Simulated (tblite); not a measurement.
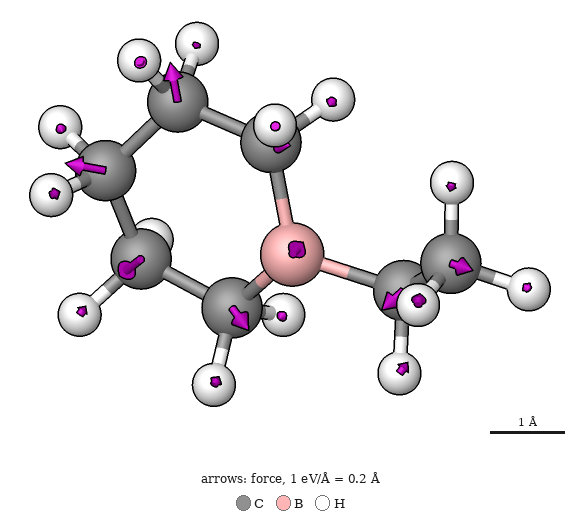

Starting geometry of C$_{7}$H$_{15}$B with the computed forces as purple arrows. A ball-and-stick model, seen at a tilt.

Level of theory: GFN2-xTB geometry optimisation, gas phase in tblite 0.8.0. 

Is this structure relaxed? If not, where do the atoms go?

Answer. It isn't relaxed: the largest force vector, on a C atom, is 3.46 eV/Å. The final displacements have little in common with the starting forces (cosine between the two patterns 0.18). The largest move after the best rigid fit is that of an H atom, 0.75 Å. By element the largest moves are H 0.75 Å, B 0.27 Å, C 0.21 Å. Among the contacts that change: C–C 1.469 → 1.526 Å, C–C 1.486 → 1.533 Å, C–H 1.125 → 1.093 Å, C–H 1.103 → 1.087 Å. Among the angles between lasting bonds that change: C–C–C 119.4° → 110.9°, C–C–C 119.6° → 111.2°, B–C–H 105.8° → 113.1°. Among other motions, torsion angles change about C–C by about 45°, C–C by about 45°, C–C by about 30°. The energy falls by 28.2 kcal/mol in 110 geometry steps.

The GFN2-xTB geometry optimisation behind this (23 atoms in its input) took 1.9 s of wall time on one thread of Intel Xeon at 2.7 GHz, with a peak memory of 0.18 GiB. The host was shared with other jobs, which can slow a run.
